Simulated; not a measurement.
SiNH2O (charge −1): nudged elastic band

SiNH2O, charge −1, computed with UKS B3LYP/def2-SVP.

It belongs to a series of runs on one base structure; here: band between the two ends. Figures and captions count atoms from 1; the log counts them from 0 in places.

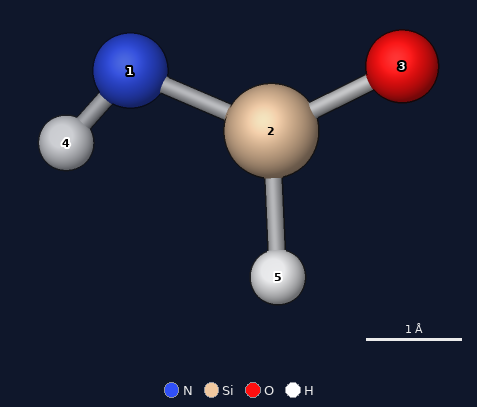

The structure as given in the input (ball-and-stick view, seen at an oblique angle; atoms are numbered from 1 in the order of the input).

### Input
```yaml
crystal:
  periodic: [false, false, false]
  atoms:
    - { symbol: "N", position_ang: [1.057366, -0.719199, -0.050235] }
    - { symbol: Si, position_ang: [-0.111034, 0.43922, -0.04277] }
    - { symbol: O, position_ang: [-0.036762, 1.985137, -0.257213] }
    - { symbol: H, position_ang: [0.631406, -1.637238, 0.12957] }
    - { symbol: H, position_ang: [-1.540975, -0.06792, 0.220648] }
total_charge: -1
magnetization:
  spin_polarized: true
basis:
  gaussian: { orbitals: def2-SVP }
hamiltonian:
  xc: b3lyp
neb:
  order_check: false
  images: 7
  f_tol: 0.05
  max_iterations: 60
  final_atoms:
    - { symbol: "N", position_ang: [-0.01552582, -0.65622507, 0.08932654] }
    - { symbol: Si, position_ang: [0.84433242, 0.8963426, -0.23440327] }
    - { symbol: O, position_ang: [-0.24308374, 2.04302852, -0.23670975] }
    - { symbol: H, position_ang: [0.44023784, -1.56574847, 0.14592363] }
    - { symbol: H, position_ang: [-1.0259597, -0.71739758, 0.23586285] }
  initial_path:
    images:
      - { positions_ang: [[1.057366, -0.719199, -0.050235], [-0.111034, 0.43922, -0.04277], [-0.036762, 1.985137, -0.257213], [0.631406, -1.637238, 0.12957], [-1.540975, -0.06792, 0.220648]] }
      - { positions_ang: [[0.9611969, -0.70025088, -0.04001379], [-0.16338503, 0.49514889, -0.04242948], [-0.01627144, 2.02109625, -0.2648527], [0.53293975, -1.61450823, 0.14037099], [-1.31447918, -0.20148602, 0.20692498]] }
      - { positions_ang: [[0.8650278, -0.68130277, -0.02979258], [-0.21573606, 0.55107779, -0.04208897], [0.00421912, 2.05705549, -0.2724924], [0.4344735, -1.59177847, 0.15117198], [-1.08798337, -0.33505205, 0.19320196]] }
      - { positions_ang: [[0.76885871, -0.66235465, -0.01957136], [-0.26808708, 0.60700668, -0.04174845], [0.02470968, 2.09301474, -0.2801321], [0.33600725, -1.5690487, 0.16197298], [-0.86148755, -0.46861807, 0.17947894]] }
      - { positions_ang: [[0.67268961, -0.64340653, -0.00935015], [-0.32043811, 0.66293558, -0.04140793], [0.04520025, 2.12897398, -0.2877718], [0.23754099, -1.54631894, 0.17277397], [-0.63499174, -0.60218409, 0.16575592]] }
      - { positions_ang: [[0.50063575, -0.64661116, 0.01531902], [-0.02924548, 0.72128733, -0.08965677], [-0.02687075, 2.10748762, -0.27500629], [0.28821521, -1.55117632, 0.16606138], [-0.73273373, -0.63098746, 0.18328265]] }
      - { positions_ang: [[0.3285819, -0.6498158, 0.03998819], [0.26194715, 0.77963909, -0.1379056], [-0.09894175, 2.08600125, -0.26224078], [0.33888942, -1.55603371, 0.1593488], [-0.83047572, -0.65979083, 0.20080939]] }
      - { positions_ang: [[0.15652804, -0.65302043, 0.06465737], [0.55313979, 0.83799084, -0.18615444], [-0.17101275, 2.06451488, -0.24947526], [0.38956363, -1.56089109, 0.15263622], [-0.92821771, -0.6885942, 0.21833612]] }
      - { positions_ang: [[-0.01552582, -0.65622507, 0.08932654], [0.84433242, 0.8963426, -0.23440327], [-0.24308374, 2.04302852, -0.23670975], [0.44023784, -1.56574847, 0.14592363], [-1.0259597, -0.71739758, 0.23586285]] }
```

Run on 1 thread of Intel Xeon @ 2.50GHz (Skylake/Cascade Lake), 192 GiB of memory available, shared host.

Launch command:
```bash
dft run input.yaml --threads 1 --pin off --max-ram 2048MiB --backend cpu --events-out ev --progress --plain --runs-dir out
```

### Output
```
Engine: dft, x86_64-unknown-linux-gnu
Functional definition: B3LYP
  parameter a0 = 0.2
  parameter ax = 0.72
  parameter ac = 0.81
  exchange = (1 - a0 - ax)*slater_x + ax*b88_x + a0*exact_x
  correlation = (1 - ac)*vwn_rpa_c + ac*lyp_c
579 factors; integrals over basis functions are off by at most 4.1e-4 eV
mean field evaluation 1: about -11438.8575 eV, gradient 3.2e1 eV
mean field evaluation 2: about -11422.0869 eV, gradient 6.6e1 eV
mean field evaluation 4: about -11442.9057 eV, gradient 7.4e0 eV
mean field evaluation 8: about -11443.1199 eV, gradient 1.2e-2 eV
mean field -11443.11985588 eV, -420.5268982785 hartree, gradient 1.8e-5 eV, S^2 0.000000; 0 other end points of the search recorded, 0 dependent functions left out
the calculation of the forces begins
reference -11443.12004290 eV, -420.5269051514 hartree; 16, 16 occupied and 40, 40 virtual orbitals, 579 factors
580 factors; integrals over basis functions are off by at most 1.3e-3 eV
mean field evaluation 16: about -11427.5509 eV, gradient 6.2e1 eV
mean field -11443.44480135 eV, -420.5388398043 hartree, gradient 1.6e-5 eV, S^2 0.000000; 0 other end points of the search recorded, 0 dependent functions left out
[... from here on the field's lines of each further geometry are left out, up to the last ...]
NEB iter   1: max|band force component| = 1.629e1 eV/Å  barrier→ = 6.6435 eV  barrier← = 6.9685 eV  Δτ_max = 0.1941 Å  (258 SCF iters)
NEB iter   2: max|band force component| = 6.789e0 eV/Å  barrier→ = 4.4955 eV  barrier← = 4.8204 eV  Δτ_max = 0.1909 Å  (242 SCF iters)
NEB iter   3: max|band force component| = 3.148e0 eV/Å  barrier→ = 3.2760 eV  barrier← = 3.6009 eV  Δτ_max = 0.1907 Å  (247 SCF iters)
NEB iter   4: max|band force component| = 1.775e0 eV/Å  barrier→ = 2.6061 eV  barrier← = 2.9311 eV  Δτ_max = 0.2000 Å  (266 SCF iters)
NEB iter   5: max|band force component| = 2.562e0 eV/Å  barrier→ = 2.5343 eV  barrier← = 2.8592 eV  Δτ_max = 0.1860 Å  (363 SCF iters)
NEB iter   6: max|band force component| = 2.868e0 eV/Å  barrier→ = 2.5546 eV  barrier← = 2.8795 eV  Δτ_max = 0.1020 Å  (291 SCF iters)
NEB iter   7: max|band force component| = 4.056e0 eV/Å  barrier→ = 2.4296 eV  barrier← = 2.7546 eV  Δτ_max = 0.0498 Å  (260 SCF iters)
NEB iter   8: max|band force component| = 2.058e0 eV/Å  barrier→ = 2.3472 eV  barrier← = 2.6721 eV  Δτ_max = 0.1000 Å  (244 SCF iters)
NEB iter   9: max|band force component| = 1.721e0 eV/Å  barrier→ = 2.2476 eV  barrier← = 2.5726 eV  Δτ_max = 0.1015 Å  (246 SCF iters)
NEB iter  10: max|band force component| = 9.713e-1 eV/Å  barrier→ = 2.1582 eV  barrier← = 2.4831 eV  Δτ_max = 0.1996 Å  (247 SCF iters)
NEB iter  11: max|band force component| = 1.041e0 eV/Å  barrier→ = 2.1756 eV  barrier← = 2.5005 eV  Δτ_max = 0.1000 Å  (247 SCF iters)
NEB iter  12: max|band force component| = 9.360e-1 eV/Å  barrier→ = 2.0604 eV  barrier← = 2.3854 eV  Δτ_max = 0.0991 Å  (239 SCF iters)
NEB iter  13: max|band force component| = 1.015e0 eV/Å  barrier→ = 1.9873 eV  barrier← = 2.3122 eV  CI = image 3  Δτ_max = 0.1153 Å  (245 SCF iters)
NEB iter  14: max|band force component| = 2.130e-1 eV/Å  barrier→ = 2.1120 eV  barrier← = 2.4369 eV  CI = image 3  Δτ_max = 0.0315 Å  (241 SCF iters)
NEB iter  15: max|band force component| = 9.589e-2 eV/Å  barrier→ = 2.1074 eV  barrier← = 2.4323 eV  CI = image 3  Δτ_max = 0.0117 Å  (230 SCF iters)
the calculation of the forces begins
reference -11443.38673454 eV, -420.5367058883 hartree; 16, 16 occupied and 40, 40 virtual orbitals, 580 factors
579 factors; integrals over basis functions are off by at most 9.1e-4 eV
mean field evaluation 1024: about -11441.0129 eV, gradient 3.3e-1 eV
mean field -11441.01356664 eV, -420.4494935765 hartree, gradient 5.5e-6 eV, S^2 0.000000; 2 other end points of the search recorded, 0 dependent functions left out
the calculation of the forces begins
reference -11441.01375694 eV, -420.4495005701 hartree; 16, 16 occupied and 40, 40 virtual orbitals, 579 factors
NEB iter  16: max|band force component| = 4.003e-2 eV/Å  barrier→ = 2.1063 eV  barrier← = 2.4312 eV  CI = image 3  Δτ_max = 0.0000 Å  (457 SCF iters)
```

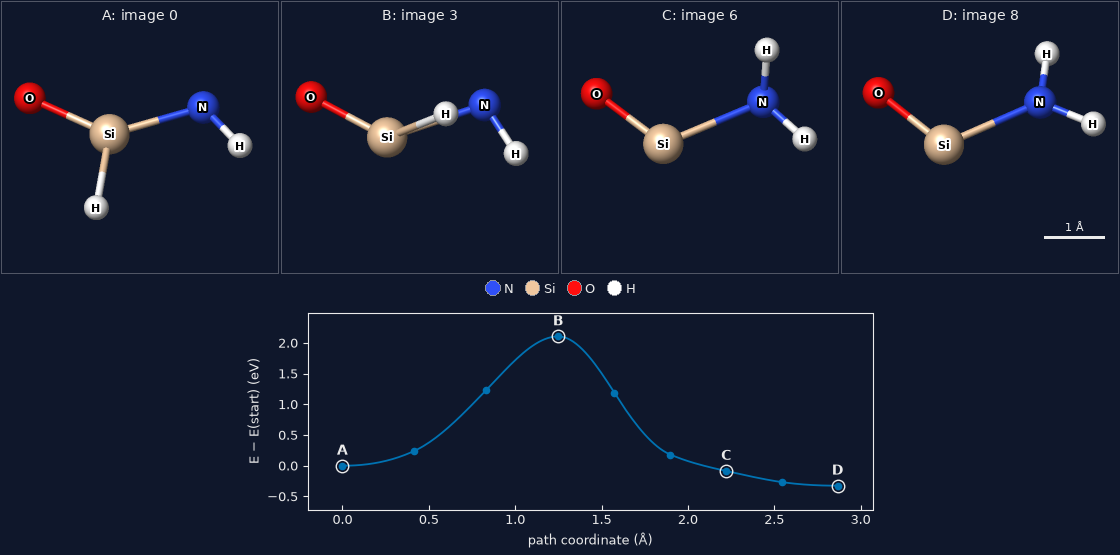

Images of the last band (counted from 0; ball-and-stick, seen at a tilt) above the energy along the path; the line is a cubic interpolation that uses the forces. The highest image is number 3, 2.106 eV above the start and 2.431 eV above the end (the climbing image); the end lies 0.325 eV below the start. The path is 2.87 Å long. The band converged in 16 iterations.

```
Total energy: -11441.01375694 eV, -420.4495005701 hartree
Atom 0 at     0.631635    -0.665989     0.472607 Å, force    -0.018998     0.013080    -0.013182 eV/Å
Atom 1 at    -0.149226     0.582746    -0.454609 Å, force     0.003161    -0.033486    -0.030622 eV/Å
Atom 2 at     0.069927     2.116017    -0.221983 Å, force     0.002303     0.027589     0.022585 eV/Å
Atom 3 at     0.430945    -1.487120    -0.119314 Å, force     0.015865    -0.017821     0.006693 eV/Å
Atom 4 at    -0.983281    -0.545654     0.323299 Å, force    -0.002330     0.010639     0.014524 eV/Å
Dipole moment:    -0.083145    -0.405602    -0.154452 e Å
this run last wrote the band of iteration 16 to [file]
```

### The last band as extended XYZ (Å, eV, eV/Å)
```
5
Properties=species:S:1:pos:R:3:forces:R:3 image=0 energy=-11443.11986
N     1.0574   -0.7192   -0.0502    0.0005   0.0000  -0.0001
Si   -0.1110    0.4392   -0.0428   -0.0012  -0.0005   0.0002
O    -0.0368    1.9851   -0.2572   -0.0010   0.0001   0.0001
H     0.6314   -1.6372    0.1296   -0.0002  -0.0011   0.0002
H    -1.5410   -0.0679    0.2206    0.0018   0.0014  -0.0004
5
Properties=species:S:1:pos:R:3:forces:R:3 image=1 energy=-11442.87742
N     1.0409   -0.7072    0.1207    0.5536  -0.0783  -0.5704
Si   -0.0808    0.4765   -0.0958    0.1523  -0.1449   0.5839
O    -0.0344    2.0255   -0.3069   -0.2011  -0.1999  -0.0266
H     0.4406   -1.5377   -0.0048    0.1967  -0.1148   0.3153
H    -1.3664   -0.2570    0.2868   -0.7016   0.5379  -0.3021
5
Properties=species:S:1:pos:R:3:forces:R:3 image=2 energy=-11441.88424
N     0.8783   -0.6796    0.3139    1.5725  -0.0988  -0.8098
Si   -0.1208    0.5206   -0.2664    0.4106  -0.4362   1.2883
O     0.0190    2.0805   -0.2908   -0.3929  -0.1942  -0.2468
H     0.3988   -1.5013   -0.0850   -0.0223  -0.0540   0.3713
H    -1.1754   -0.4202    0.3284   -1.5680   0.7832  -0.6031
5
Properties=species:S:1:pos:R:3:forces:R:3 image=3 energy=-11441.01357
N     0.6316   -0.6660    0.4726   -0.0190   0.0131  -0.0132
Si   -0.1492    0.5827   -0.4546    0.0032  -0.0335  -0.0306
O     0.0699    2.1160   -0.2220    0.0023   0.0276   0.0226
H     0.4309   -1.4871   -0.1193    0.0159  -0.0178   0.0067
H    -0.9833   -0.5457    0.3233   -0.0023   0.0106   0.0145
5
Properties=species:S:1:pos:R:3:forces:R:3 image=4 energy=-11441.92962
N     0.3742   -0.6759    0.5407   -3.0034  -0.1073  -0.0004
Si   -0.0803    0.6532   -0.5892    0.2964   0.9083  -1.9641
O     0.0701    2.1380   -0.1303    0.1550   0.2464   0.5471
H     0.4835   -1.4762   -0.1008    0.1842  -0.0162  -0.1277
H    -0.8475   -0.6390    0.2796    2.3678  -1.0311   1.5451
5
Properties=species:S:1:pos:R:3:forces:R:3 image=5 energy=-11442.93711
N     0.1328   -0.6667    0.5186   -0.5413   0.0734  -0.3089
Si    0.1768    0.7454   -0.7066    0.6011   0.3155  -0.5698
O     0.0185    2.1437   -0.0121   -0.1163   0.0215   0.2115
H     0.5367   -1.4479   -0.0227    0.0320   0.0525   0.0110
H    -0.8648   -0.7745    0.2228    0.0245  -0.4630   0.6562
5
Properties=species:S:1:pos:R:3:forces:R:3 image=6 energy=-11443.20504
N     0.0131   -0.6452    0.4247   -0.0077   0.0394  -0.2287
Si    0.5421    0.8150   -0.5954    0.4220   0.1258   0.0844
O    -0.1417    2.1195   -0.0381   -0.2046  -0.0562  -0.0721
H     0.5409   -1.4543    0.0766   -0.0530  -0.0384  -0.0788
H    -0.9544   -0.8350    0.1322   -0.1568  -0.0706   0.2953
5
Properties=species:S:1:pos:R:3:forces:R:3 image=7 energy=-11443.38655
N    -0.0237   -0.6421    0.3131    0.0609  -0.0016  -0.1481
Si    0.7680    0.8607   -0.3578    0.1994   0.0536   0.1954
O    -0.2168    2.0789   -0.1768   -0.1394  -0.0334  -0.1324
H     0.4891   -1.5019    0.1084   -0.0443  -0.0647  -0.0909
H    -1.0166   -0.7955    0.1131   -0.0766   0.0461   0.1760
5
Properties=species:S:1:pos:R:3:forces:R:3 image=8 energy=-11443.44480
N    -0.0155   -0.6562    0.0893    0.0030   0.0113  -0.0016
Si    0.8443    0.8963   -0.2344   -0.0006  -0.0085   0.0009
O    -0.2431    2.0430   -0.2367   -0.0032  -0.0007   0.0007
H     0.4402   -1.5657    0.1459   -0.0069   0.0008   0.0009
H    -1.0260   -0.7174    0.2359    0.0077  -0.0029  -0.0009
```

### Key numbers

- outcome: converged
- highest image above the start: 2.106 eV
- highest image above the end: 2.431 eV
- wall time: 5.8 min
- peak memory: 0.15 GiB

### Notes

Whether the highest image is a saddle point, and of what order, was not checked.
